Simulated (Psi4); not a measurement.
## Run report: AsH$_{2}$, geometry relaxation (part 1 of 3)

AsH$_{2}$, multiplicity 2, computed with TPSSh/def2-SVP, UKS, dispersion D3(BJ) (Psi4 1.11).

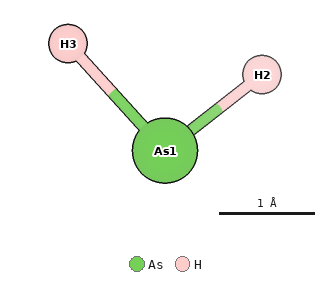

*The starting structure (ball-and-stick view, seen at a tilt; atoms are numbered from 1 in the order of the input).*

The input (ash2.dat)
```
memory 1600 mb

molecule {
  0 2
  As
  H 1 1.521686
  H 1 1.52171 2 91.98665
  units angstrom
  symmetry c1
}

set {
  basis def2-SVP
  reference uks
  geom_maxiter 50
}

energy_value, wavefunction = optimize('tpssh-d3(bj)', return_wfn=True)
```

Hardware: 1 thread of Intel Xeon @ 2.50GHz (Skylake/Cascade Lake), 96 GiB of memory available, shared host.

Launch command:
```bash
psi4 ash2.dat ash2.out -n 1
```

The program's output
```
Psi4 1.11 release

gradient() will perform analytic gradient computation.

   => Loading Basis Set <=

    Name: DEF2-SVP
    Role: ORBITAL
    Keyword: BASIS

   => TPSSH-D3(BJ): Empirical Dispersion <=

        s6 =       1.000000
        s8 =       2.238200
        a1 =       0.452900
        a2 =       4.655000

         ---------------------------------------------------------
                                   SCF
                              UKS Reference
                        1 Threads,   1525 MiB Core
         ---------------------------------------------------------

  ==> Geometry <==

    Molecular point group: c1
    Full point group: Cs

    Geometry (in Angstrom), charge = 0, multiplicity = 2:

       Center              X                  Y                   Z               Mass
    ------------   -----------------  -----------------  -----------------  -----------------
         AS           0.019921373946     0.019242018498     0.000000000000    74.921594570000
         H            0.019921373946    -1.502443981502     0.000000000000     1.007825032230
         H           -1.500873974144     0.071994585531     0.000000000000     1.007825032230

  Running in c1 symmetry.

  Rotational constants: A =      7.68434  B =      6.98158  C =      3.65806 [cm^-1]
  Rotational constants: A = 230370.79449  B = 209302.62368  C = 109665.96959 [MHz]
  Nuclear repulsion =   23.193536917606682

  Charge       = 0
  Multiplicity = 2
  Electrons    = 35
  Nalpha       = 18
  Nbeta        = 17

  ==> Algorithm <==

  SCF Algorithm Type is DF.
  DIIS enabled.
  MOM disabled.
  Fractional occupation disabled.
  Guess Type is SAD.
  Energy threshold   = 1.00e-08
  Density threshold  = 1.00e-08
  Integral threshold = 1.00e-12

  ==> Primary Basis <==

  Basis Set: DEF2-SVP
    Blend: DEF2-SVP
    Number of shells: 18
    Number of basis functions: 42
    Number of Cartesian functions: 45
    Spherical Harmonics?: true
    Max angular momentum: 2

  ==> DFT Potential <==

   => LibXC <=

    Version 7.1.2

   => Composite Functional: TPSSH-D3BJ2B <=

    TPSSh-d3bj2b Hyb-GGA Exchange-Correlation Functional

    Deriv               =              1
    GGA                 =           TRUE
    Meta                =           TRUE

    Exchange Hybrid     =           TRUE
    MP2 Hybrid          =          FALSE

   => Exchange Functionals <=

    0.9000   Tao, Perdew, Staroverov & Scuseria

   => Exact (HF) Exchange <=

    0.1000               HF

   => Correlation Functionals <=

    1.0000   Tao, Perdew, Staroverov & Scuseria

   => LibXC Density Thresholds  <==

    XC_HYB_MGGA_XC_TPSSH:  1.00E-15

   => Molecular Quadrature <=

    Radial Scheme          =       TREUTLER
    Pruning Scheme         =           NONE
    Nuclear Scheme         =       TREUTLER

    Blocking Scheme        =         OCTREE
    BS radius alpha        =              1
    Pruning alpha          =              1
    Radial Points          =             75
    Spherical Points       =            302
    Total Points           =          64922
    Total Blocks           =            552
    Max Points             =            256
    Max Functions          =             42
    Weights Tolerance      =       1.00E-15

   => Loading Basis Set <=

    Name: (DEF2-SVP AUX)
    Role: JKFIT
    Keyword: DF_BASIS_SCF

  ==> Integral Setup <==

  DFHelper Memory: AOs need 0.005 GiB; user supplied 0.946 GiB.
  SCF_SUBTYPE=INCORE selected. In-core MEM_DF algorithm will be used.
  Using in-core AOs.

  ==> MemDFJK: Density-Fitted J/K Matrices <==

    J tasked:                   Yes
    K tasked:                   Yes
    wK tasked:                   No
    Memory [MiB]:               968
    Algorithm:                 Core
    Schwarz Cutoff:           1E-12
    Mask sparsity (%):       0.0000
    Fitting Condition:        1E-10

   => Auxiliary Basis Set <=

  Basis Set: (DEF2-SVP AUX)
    Blend: DEF2-UNIVERSAL-JKFIT
    Number of shells: 72
    Number of basis functions: 302
    Number of Cartesian functions: 411
    Spherical Harmonics?: true
    Max angular momentum: 5

  Cached 100.0% of DFT collocation blocks in 0.172 [GiB].

  Minimum eigenvalue in the overlap matrix is 2.5685153705E-02.
  Reciprocal condition number of the overlap matrix is 7.1906693641E-03.
    Using symmetric orthogonalization.

  ==> Pre-Iterations <==

  SCF Guess: Superposition of Atomic Densities via on-the-fly atomic UHF (no occupation information).

   -------------------------
    Irrep   Nso     Nmo
   -------------------------
     A         42      42
   -------------------------
    Total      42      42
   -------------------------

  ==> Iterations <==

                           Total Energy        Delta E     RMS |[F,P]|

   @DF-UKS iter SAD: -2233.56063246986923   -2.23356e+03   0.00000e+00
   @DF-UKS iter   1: -2235.64593910679969   -2.08531e+00   5.42895e-02 ADIIS/DIIS
   @DF-UKS iter   2: -2234.99257998052508    6.53359e-01   7.95591e-02 ADIIS/DIIS
   @DF-UKS iter   3: -2236.71023125650981   -1.71765e+00   4.40382e-03 ADIIS/DIIS
   @DF-UKS iter   4: -2236.71714905364161   -6.91780e-03   4.08820e-04 ADIIS/DIIS
   @DF-UKS iter   5: -2236.71736461615728   -2.15563e-04   7.25065e-05 DIIS
   @DF-UKS iter   6: -2236.71737082226309   -6.20611e-06   1.61589e-05 DIIS
   @DF-UKS iter   7: -2236.71737138003073   -5.57768e-07   5.62794e-06 DIIS
   @DF-UKS iter   8: -2236.71737147665181   -9.66211e-08   8.60855e-07 DIIS
   @DF-UKS iter   9: -2236.71737147873364   -2.08183e-09   9.86782e-08 DIIS
   @DF-UKS iter  10: -2236.71737147876865   -3.50155e-11   1.09959e-08 DIIS
   @DF-UKS iter  11: -2236.71737147876911   -4.54747e-13   1.80395e-09 DIIS
  Energy and wave function converged.

  ==> Post-Iterations <==

   Electrons on quadrature grid:
      Nalpha   =   18.0000024463 ; deviation = 2.446e-06
      Nbeta    =   17.0000025243 ; deviation = 2.524e-06
      Ntotal   =   35.0000049706 ; deviation = 4.971e-06

   @Spin Contamination Metric:   3.975823955E-03
   @S^2 Expected:                7.500000000E-01
   @S^2 Observed:                7.539758240E-01
   @S   Expected:                5.000000000E-01
   @S   Observed:                5.000000000E-01

    Orbital Energies [Eh]
    ---------------------

    Alpha Occupied:

       1A   -425.527835     2A    -53.609819     3A    -47.883636
       4A    -47.882007     5A    -47.880966     6A     -6.925013
       7A     -4.981527     8A     -4.977910     9A     -4.974201
      10A     -1.579975    11A     -1.579231    12A     -1.576283
      13A     -1.575014    14A     -1.573192    15A     -0.609172
      16A     -0.358931    17A     -0.292602    18A     -0.228685

    Alpha Virtual:

      19A      0.012805    20A      0.039547    21A      0.214323
      22A      0.316903    23A      0.344748    24A      0.384551
      25A      0.388828    26A      0.390998    27A      0.420476
      28A      0.521613    29A      0.548342    30A      0.671943
      31A      0.868086    32A      1.439934    33A      1.512332
      34A      1.589018    35A      1.683077    36A      1.957457
      37A      1.986704    38A      2.706949    39A      2.713175
      40A      2.755928    41A      2.789176    42A      2.914975

    Beta Occupied:

       1A   -425.526231     2A    -53.609502     3A    -47.881593
       4A    -47.880976     5A    -47.880582     6A     -6.922798
       7A     -4.976905     8A     -4.975470     9A     -4.973290
      10A     -1.574682    11A     -1.574263    12A     -1.574123
      13A     -1.571406    14A     -1.571283    15A     -0.579663
      16A     -0.353861    17A     -0.279242

    Beta Virtual:

      18A     -0.129809    19A      0.020568    20A      0.053544
      21A      0.240306    22A      0.318856    23A      0.359623
      24A      0.398832    25A      0.430138    26A      0.435099
      27A      0.454859    28A      0.527467    29A      0.560634
      30A      0.702663    31A      0.881171    32A      1.442895
      33A      1.520821    34A      1.599398    35A      1.687441
      36A      1.966031    37A      1.995460    38A      2.725324
      39A      2.731221    40A      2.762969    41A      2.808326
      42A      2.922701

    Final Occupation by Irrep:
              A
    DOCC [    17 ]
    SOCC [     1 ]
    NA   [    18 ]
    NB   [    17 ]

  @DF-UKS Final Energy: -2236.71737147876911

   => Energetics <=

    Nuclear Repulsion Energy =             23.1935369176066821
    One-Electron Energy =               -3160.9466131069411858
    Two-Electron Energy =                 976.5519796512586481
    DFT Exchange-Correlation Energy =     -75.5152542439249004
    Empirical Dispersion Energy =          -0.0010206967683166
    VV10 Nonlocal Energy =                  0.0000000000000000
    Total Energy =                      -2236.7173714787691097

  UHF NO Occupations:
  HONO-2 :   16  A 1.9996477
  HONO-1 :   17  A 1.9985274
  HONO-0 :   18  A 1.0000000
  LUNO+0 :   19  A 0.0014726
  LUNO+1 :   20  A 0.0003523
  LUNO+2 :   21  A 0.0001413
  LUNO+3 :   22  A 0.0000104

Computation Completed

Properties will be evaluated at   0.000000,   0.000000,   0.000000 [a0]

Properties computed using the SCF density matrix

 Multipole Moments:

 ------------------------------------------------------------------------------------
     Multipole            Electronic (a.u.)      Nuclear  (a.u.)        Total (a.u.)
 ------------------------------------------------------------------------------------

 L = 1.  Multiply by 2.5417464519 to convert [e a0] to [Debye]
 Dipole X            :          1.4383874           -1.5562788           -0.1178914
 Dipole Y            :          1.3893177           -1.5032068           -0.1138891
 Dipole Z            :         -0.0000000            0.0000000           -0.0000000
 Magnitude           :                                                    0.1639179

 ------------------------------------------------------------------------------------

	total time  =         12 seconds =       0.20 minutes

         ------------------------------------------------------------
                                   SCF GRAD
         ------------------------------------------------------------

  ==> Geometry <==

    Molecular point group: c1
    Full point group: Cs

    Geometry (in Angstrom), charge = 0, multiplicity = 2:

       Center              X                  Y                   Z               Mass
    ------------   -----------------  -----------------  -----------------  -----------------
         AS           0.019921373946     0.019242018498     0.000000000000    74.921594570000
         H            0.019921373946    -1.502443981502     0.000000000000     1.007825032230
         H           -1.500873974144     0.071994585531     0.000000000000     1.007825032230

  Nuclear repulsion =   23.193536917606682

  ==> Basis Set <==

  Basis Set: DEF2-SVP
    Blend: DEF2-SVP
    Number of shells: 18
    Number of basis functions: 42
    Number of Cartesian functions: 45
    Spherical Harmonics?: true
    Max angular momentum: 2

  ==> DFJKGrad: Density-Fitted SCF Gradients <==

    Gradient:                    1
    J tasked:                  Yes
    K tasked:                  Yes
    wK tasked:                  No
    Integrals threads:           1
    Memory [MiB]:             1144
    Schwarz Cutoff:          1E-12
    Fitting Condition:       1E-10

   => Auxiliary Basis Set <=

  Basis Set: (DEF2-SVP AUX)
    Blend: DEF2-UNIVERSAL-JKFIT
    Number of shells: 72
    Number of basis functions: 302
    Number of Cartesian functions: 411
    Spherical Harmonics?: true
    Max angular momentum: 5

   => Molecular Quadrature <=

    Radial Scheme          =       TREUTLER
    Pruning Scheme         =           NONE
    Nuclear Scheme         =       TREUTLER

    Blocking Scheme        =         OCTREE
    BS radius alpha        =              1
    Pruning alpha          =              1
    Radial Points          =             75
    Spherical Points       =            302
    Total Points           =          64922
    Total Blocks           =            552
    Max Points             =            256
    Max Functions          =             42
    Weights Tolerance      =       1.00E-15

  -Total Gradient:
     Atom            X                  Y                   Z
    ------   -----------------  -----------------  -----------------
       1       -0.004441508209    -0.004298777959     0.000000000001
       2        0.001175083876     0.003233609931     0.000000000000
       3        0.003263724878     0.001062538855     0.000000000000

	total time  =          1 seconds =       0.02 minutes

    			-----------------------------------------

    			 OPTKING 3.0: for geometry optimizations

    			        with contributions from

    			-----------------------------------------

	                            ===> Fragment 1 <==

	 Z (Atomic Numbers)          Masses                          Geom
	      33.000000            74.921595          0.03764594  0.03636215  0.00000000
	       1.000000             1.007825          0.03764594 -2.83920764  0.00000000
	       1.000000             1.007825         -2.83624076  0.13605005  0.00000000

	 - Coordinate -           - BOHR/RAD -       - ANG/DEG -
	 R(1,2)           =         2.875570           1.521686
	 R(1,3)           =         2.875615           1.521710
	 B(2,1,3)         =         1.605470          91.986650

	        --- Internal Coordinate Step in ANG or DEG, aJ/ANG or AJ/DEG ---
	-------------------------------------------------------------------------------
	           Coordinate      Previous         Force          Change          New
	           ----------      --------        ------          ------        ------
	               R(1,2)       1.52169        0.02665        0.01072       1.53241
	               R(1,3)       1.52171        0.02658        0.01069       1.53240
	             B(2,1,3)      91.98665       -0.00026       -1.20942      90.77723
	-------------------------------------------------------------------------------

	                                 ==> Convergence Check <==

	Measures of convergence in internal coordinates in au.

	Criteria marked as inactive (o), active & met (*), and active & unmet ( ).

	----------------------------------------------------------------------------------------------~
	   Step    Total Energy     Delta E     Max Force     RMS Force      Max Disp      RMS Disp   ~
	----------------------------------------------------------------------------------------------~
	  Convergence Criteria     1.00e-06 *    3.00e-04 *             o    1.20e-03 *             o~
	----------------------------------------------------------------------------------------------~
	     1   -2236.71737148   -2.24e+03      3.38e-03      3.28e-03 o    2.11e-02      2.05e-02 o  ~
	----------------------------------------------------------------------------------------------

Next Geometry in Ang
	Fragment 1 (Ang)

	   As   0.0290309669   0.0280549408   0.0000000000
	    H   0.0128648556  -1.5042674686   0.0000000000
	    H  -1.5029270487   0.0650051503   0.0000000000

    Structure for next step:
    Molecular point group: c1
    Full point group: Cs

    Geometry (in Angstrom), charge = 0, multiplicity = 2:

    AS
    H             1    1.532408
    H             1    1.532404      2   90.777231

gradient() will perform analytic gradient computation.

  ==> Geometry <==

    Molecular point group: c1
    Full point group: Cs

    Geometry (in Angstrom), charge = 0, multiplicity = 2:

       Center              X                  Y                   Z               Mass
    ------------   -----------------  -----------------  -----------------  -----------------
         AS           0.020071586696     0.019801194954     0.000000000000    74.921594570000
         H            0.020071586696    -1.512606488876     0.000000000000     1.007825032230
         H           -1.512190985142     0.040587980763     0.000000000000     1.007825032230

  Running in c1 symmetry.

  Rotational constants: A =      7.41524  B =      7.02769  C =      3.60813 [cm^-1]
  Rotational constants: A = 222303.16746  B = 210684.72709  C = 108169.03372 [MHz]
  Nuclear repulsion =   23.033959035272371

  Charge       = 0
  Multiplicity = 2
  Electrons    = 35
  Nalpha       = 18
  Nbeta        = 17

  ==> Algorithm <==

  SCF Algorithm Type is DF.
  DIIS enabled.
  MOM disabled.
  Fractional occupation disabled.
  Guess Type is READ.
  Energy threshold   = 1.00e-08
  Density threshold  = 1.00e-08
  Integral threshold = 1.00e-12

   => Molecular Quadrature <=

    Radial Scheme          =       TREUTLER
    Pruning Scheme         =           NONE
    Nuclear Scheme         =       TREUTLER

    Blocking Scheme        =         OCTREE
    BS radius alpha        =              1
    Pruning alpha          =              1
    Radial Points          =             75
    Spherical Points       =            302
    Total Points           =          64928
    Total Blocks           =            547
    Max Points             =            254
    Max Functions          =             42
    Weights Tolerance      =       1.00E-15

   => Loading Basis Set <=

    Name: DEF2-SVP
    Role: ORBITAL
    Keyword: BASIS

  Reading orbitals from file scr/ash2.default.955163.180.npy, no projection.

  ==> MemDFJK: Density-Fitted J/K Matrices <==

    J tasked:                   Yes
    K tasked:                   Yes
    wK tasked:                   No
    Memory [MiB]:               969
    Algorithm:                 Core
    Schwarz Cutoff:           1E-12
    Mask sparsity (%):       0.0000
    Fitting Condition:        1E-10

   => Auxiliary Basis Set <=

  Basis Set: (DEF2-SVP AUX)
    Blend: DEF2-UNIVERSAL-JKFIT
    Number of shells: 72
    Number of basis functions: 302
    Number of Cartesian functions: 411
    Spherical Harmonics?: true
    Max angular momentum: 5

  Cached 100.0% of DFT collocation blocks in 0.171 [GiB].

  Minimum eigenvalue in the overlap matrix is 2.6013953968E-02.
  Reciprocal condition number of the overlap matrix is 7.2939055897E-03.
    Using symmetric orthogonalization.

  ==> Pre-Iterations <==

  SCF Guess: Orbitals guess was supplied from a previous computation.
```

Run time: the Psi4 run behind this (3 atoms in its input) took 28 s (wall time) on one thread of Intel Xeon Platinum 8259CL (Skylake/Cascade Lake). The machine was shared, so the time is rough.
